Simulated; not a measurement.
# Geometry relaxation of Si₂H₃ClF (charge +1) (part 2 of 2)

Continued. System: Si₂H₃ClF, charge +1, SMILES F[SiH]([SiH2+])Cl. Method: RKS B3LYP/def2-SVP. It belongs to a series of runs on one base structure; here: start relaxed.

**Trajectory as extended XYZ, continued**
```
7
Properties=species:S:1:pos:R:3:forces:R:3 step=6 energy=-31027.32718
F    -1.7306   -0.7194    0.6685   -0.0450  -0.0380   0.0490
Si   -0.9833    0.1661   -0.4495    0.0221   0.0425  -0.0368
Si    1.2058   -0.0216    0.5650   -0.0380   0.0176   0.0084
Cl   -0.8922   -0.7404   -2.2495    0.0238  -0.0124  -0.0251
H    -1.4373    1.5659   -0.4672    0.0020  -0.0061   0.0094
H     1.5521    0.6805    1.8265    0.0281   0.0299   0.0317
H     2.2855   -0.9312    0.1062    0.0070  -0.0335  -0.0366
7
Properties=species:S:1:pos:R:3:forces:R:3 step=8 energy=-31027.33041
F    -1.7286   -0.7551    0.6495   -0.0292  -0.0066  -0.0038
Si   -0.9859    0.1625   -0.4479    0.0010   0.0290   0.0385
Si    1.1977   -0.0146    0.5798    0.0114   0.0096  -0.0377
Cl   -0.8657   -0.7080   -2.2649    0.0300  -0.0020   0.0018
H    -1.4560    1.5571   -0.4430   -0.0129  -0.0138   0.0018
H     1.6056    0.7397    1.7948   -0.0029   0.0058  -0.0031
H     2.2329   -0.9816    0.1317    0.0026  -0.0221   0.0026
7
Properties=species:S:1:pos:R:3:forces:R:3 step=10 energy=-31027.33564
F    -1.7517   -0.8124    0.6123    0.0279   0.0659  -0.0772
Si   -0.9976    0.1627   -0.4288   -0.0283  -0.0742   0.0788
Si    1.1904   -0.0117    0.5863    0.1357   0.0218   0.0637
Cl   -0.7850   -0.6465   -2.2695    0.0020   0.0179   0.0101
H    -1.5073    1.5430   -0.3942   -0.0025  -0.0212   0.0031
H     1.6913    0.8385    1.7114   -0.0451  -0.0936  -0.1305
H     2.1599   -1.0736    0.1825   -0.0897   0.0835   0.0520
7
Properties=species:S:1:pos:R:3:forces:R:3 step=12 energy=-31027.34365
F    -1.8146   -0.9101    0.5308    0.1039   0.1762  -0.1940
Si   -1.0193    0.1515   -0.3901   -0.0701  -0.2376   0.1781
Si    1.1702   -0.0258    0.6116    0.2769   0.2123   0.1155
Cl   -0.6482   -0.5245   -2.2690   -0.0223   0.0516   0.0708
H    -1.5682    1.5137   -0.2954   -0.0039  -0.0238  -0.0154
H     1.8347    0.9941    1.5068   -0.1663  -0.2879  -0.2373
H     2.0453   -1.1990    0.3053   -0.1182   0.1092   0.0822
7
Properties=species:S:1:pos:R:3:forces:R:3 step=13 energy=-31027.35411
F    -1.8075   -0.9497    0.4963    0.1197   0.1853  -0.1637
Si   -1.0193    0.1513   -0.3822   -0.1224  -0.2028   0.1845
Si    1.1740   -0.0223    0.6067    0.2267   0.1604   0.1590
Cl   -0.6314   -0.4634   -2.2764    0.0200   0.0170  -0.0021
H    -1.5994    1.4992   -0.2628    0.0206  -0.0296   0.0098
H     1.8801    1.0329    1.4205   -0.1528  -0.2463  -0.2181
H     2.0036   -1.2480    0.3980   -0.1118   0.1160   0.0306
7
Properties=species:S:1:pos:R:3:forces:R:3 step=15 energy=-31027.38894
F    -1.8547   -1.0641    0.3807    0.2469   0.3689  -0.2508
Si   -1.0422    0.1452   -0.3205   -0.2644  -0.3113   0.3385
Si    1.1523   -0.0230    0.6287    0.3481   0.0781   0.0547
Cl   -0.4476   -0.2859   -2.2252    0.0772   0.0084   0.0283
H    -1.7020    1.4527   -0.1515    0.0415  -0.0695  -0.0008
H     2.0345    1.1258    1.0756   -0.2805  -0.3724  -0.1906
H     1.8597   -1.3507    0.6121   -0.1688   0.2979   0.0206
7
Properties=species:S:1:pos:R:3:forces:R:3 step=17 energy=-31027.50050
F    -1.9430   -1.1220    0.2787    0.3990   0.5144  -0.2384
Si   -1.0667    0.1532   -0.1935   -0.5984  -0.4495   0.3936
Si    1.1219   -0.0398    0.6228    0.1692   0.2172  -0.2069
Cl   -0.1474   -0.1520   -2.0272    0.2278  -0.0167   0.0842
H    -1.8116    1.4205   -0.0964    0.0714  -0.0413   0.0139
H     2.0784    1.1133    0.7212   -0.2213  -0.2091  -0.0662
H     1.7684   -1.3733    0.6945   -0.0476  -0.0151   0.0198
7
Properties=species:S:1:pos:R:3:forces:R:3 step=19 energy=-31027.69499
F    -2.0083   -1.1407    0.2288    0.4985   0.6538  -0.2071
Si   -1.0972    0.1691   -0.0414   -0.8880  -0.5092   0.3249
Si    1.1000   -0.0447    0.5061    0.2295  -0.1742  -0.2630
Cl    0.1557   -0.1133   -1.7840    0.1454   0.0129   0.1853
H    -1.8799    1.4197   -0.0915    0.0821  -0.0908  -0.0644
H     2.0312    1.0985    0.5231   -0.0049   0.1305  -0.0145
H     1.6984   -1.3887    0.6590   -0.0627  -0.0230   0.0387
7
Properties=species:S:1:pos:R:3:forces:R:3 step=21 energy=-31027.74639
F    -2.0361   -1.1445    0.2016    0.5128   0.6907  -0.0617
Si   -1.1192    0.1801    0.0527   -0.4303  -0.6572   0.0135
Si    1.1321   -0.0654    0.4282   -0.1179  -0.0447  -0.1743
Cl    0.2202   -0.0831   -1.7313    0.0682  -0.0207   0.2328
H    -1.9088    1.4141   -0.1182    0.0571  -0.0382   0.0275
H     2.0225    1.1140    0.4829   -0.0330  -0.0103   0.0073
H     1.6893   -1.4153    0.6842   -0.0569   0.0805  -0.0451
7
Properties=species:S:1:pos:R:3:forces:R:3 step=22 energy=-31027.75244
F    -2.0034   -1.1338    0.2005   -0.4721  -0.4928   0.0339
Si   -1.1305    0.1711    0.0512    0.4828   0.5716   0.1126
Si    1.1153   -0.0735    0.4019   -0.0333   0.0418   0.1089
Cl    0.2294   -0.1126   -1.7142    0.0484   0.0123  -0.1504
H    -1.8751    1.4363   -0.1039   -0.0298  -0.1288  -0.0369
H     1.9774    1.1218    0.4960    0.0232   0.0004  -0.0379
H     1.6869   -1.4093    0.6685   -0.0193  -0.0044  -0.0302
7
Properties=species:S:1:pos:R:3:forces:R:3 step=24 energy=-31027.76412
F    -2.0269   -1.1334    0.2058    0.0315   0.0526   0.0042
Si   -1.1225    0.1737    0.0698   -0.0387  -0.0318   0.0038
Si    1.1252   -0.0669    0.4045   -0.0137  -0.0082  -0.0040
Cl    0.2394   -0.0962   -1.7132    0.0310  -0.0038  -0.0004
H    -1.8921    1.4143   -0.1227    0.0008  -0.0163   0.0102
H     1.9994    1.1207    0.4919   -0.0041  -0.0021  -0.0044
H     1.6774   -1.4124    0.6639   -0.0069   0.0096  -0.0095
7
Properties=species:S:1:pos:R:3:forces:R:3 step=26 energy=-31027.76436
F    -2.0262   -1.1313    0.2095   -0.0022  -0.0008   0.0013
Si   -1.1229    0.1743    0.0716    0.0040   0.0034  -0.0037
Si    1.1243   -0.0671    0.4021    0.0019  -0.0016  -0.0033
Cl    0.2471   -0.0967   -1.7131   -0.0012   0.0011   0.0024
H    -1.8942    1.4128   -0.1229   -0.0009  -0.0030   0.0008
H     1.9974    1.1207    0.4923   -0.0003  -0.0004   0.0013
H     1.6746   -1.4128    0.6607   -0.0012   0.0013   0.0013
```

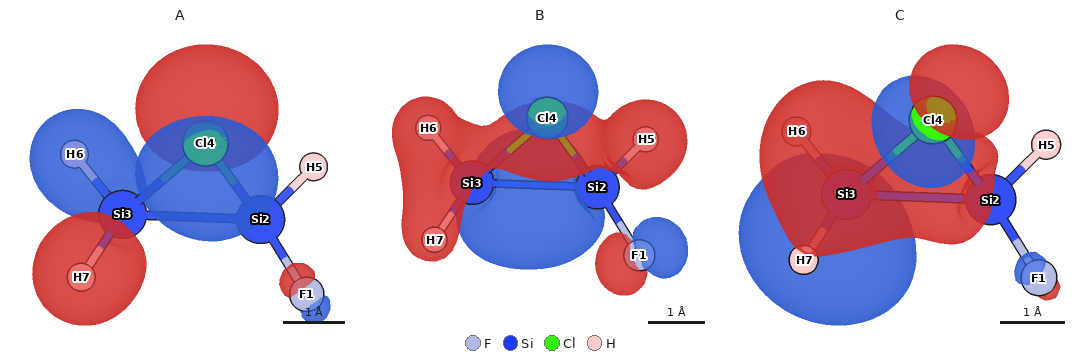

*Three frontier orbitals at ±0.1 Å⁻³ᐟ² (red and blue are the two phases).*

A is the HOMO−1 (−15.08 eV). B is the HOMO (−14.09 eV). Its weight (Hirshfeld) is mainly on Si3 (30 %), Si2 (30 %) and Cl4 (20 %). C is the LUMO (−7.28 eV). Its weight (Hirshfeld) is mainly on Si3 (60 %), Cl4 (20 %) and Si2 (10 %). The HOMO–LUMO gap is 6.81 eV between the orbital energies.

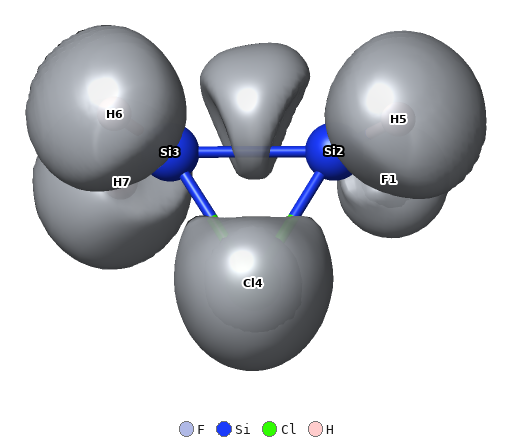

*Isosurface of the ELF at 0.75 (grey), seen from the side. Only the valence region is drawn (cores and ρ < 0.01 e/Å³ removed).*

Values along some short contacts: Si–F (1.59 Å): the ELF peaks at about 0.85 between the atoms.

The run was set up as follows.

**Input**
```yaml
crystal:
  periodic: [false, false, false]
  atoms:
    - { symbol: F, position_ang: [-1.73947, -0.58097, 0.63992] }
    - { symbol: Si, position_ang: [-0.9388, 0.16489, -0.53205] }
    - { symbol: Si, position_ang: [1.21001, 0.00434, 0.55148] }
    - { symbol: Cl, position_ang: [-1.06254, -0.86774, -2.20265] }
    - { symbol: H, position_ang: [-1.38741, 1.54614, -0.48809] }
    - { symbol: H, position_ang: [1.5077, 0.45493, 1.92072] }
    - { symbol: H, position_ang: [2.41052, -0.72159, 0.11068] }
total_charge: 1
basis:
  gaussian: { orbitals: def2-SVP }
hamiltonian:
  xc: b3lyp
relax:
  f_tol: 0.02
  max_steps: 40
output:
  orbitals: {}
```

Launched with:
```bash
dft run input.yaml --threads 1 --pin off --max-ram 2048MiB --backend cpu --events-out ev --progress --plain --runs-dir out
```

**Results in brief**

| quantity | value |
| --- | --- |
| outcome | converged |
| total energy | −31027.7646 eV |
| mean-field energy | −31027.7646 eV |
| largest force (length of the vector) at the end | 0.006 eV/Å |
| hardware | 1 thread of Arm Neoverse N1, 16 GiB of memory available, shared host |
| wall time | 2.3 min |
| peak memory | 0.17 GiB |
